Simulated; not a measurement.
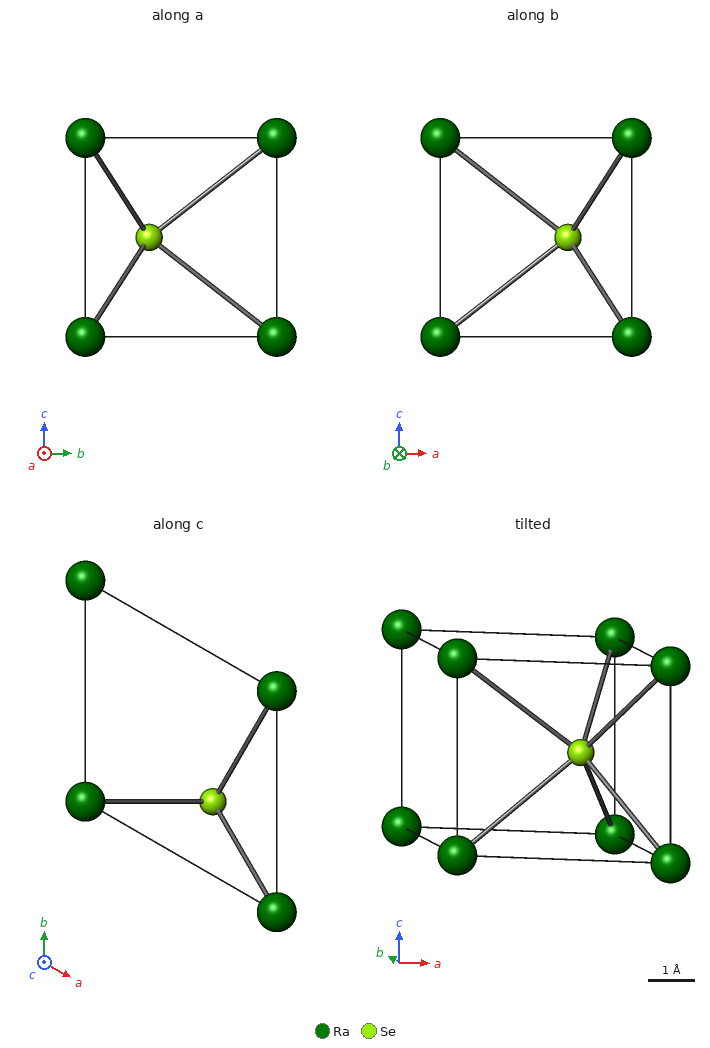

We look at a ball-and-stick model of the crystal along the a axis, along the b axis, along the c axis and slightly off an axis. The conventional unit cell is outlined; an atom on or near a face, edge or corner is repeated at each equivalent position.

Lattice parameters: a = 4.827 Å, b = 4.827 Å, c = 4.343 Å, α = 90.00°, β = 90.00°, γ = 120.00°. Put a along x and b in the xy plane.

Question: Express the structure as a POSCAR file.

Answer:
```
Ra Se
1.0
     4.827    0.000    0.000
    -2.413    4.180    0.000
     0.000    0.000    4.343
Ra Se
1 1
Direct
  0.0000 0.0000 0.0000
  0.6667 0.3333 0.5000
```

The model was built from a structure type filled with these elements by a generator (whether the compound takes this form wasn't checked). It was relaxed with the program, DFT PBEsol, scalar-relativistic, plane waves, PAW under a constraint or pressure on the cell, so some stress remains.

Cost: the PBEsol fixed-volume relaxation behind this (2 atoms in its input) took 4.6 s on 4 threads of Arm Neoverse V1, with a peak memory of 0.55 GiB. The host was shared, and the program was a development build.
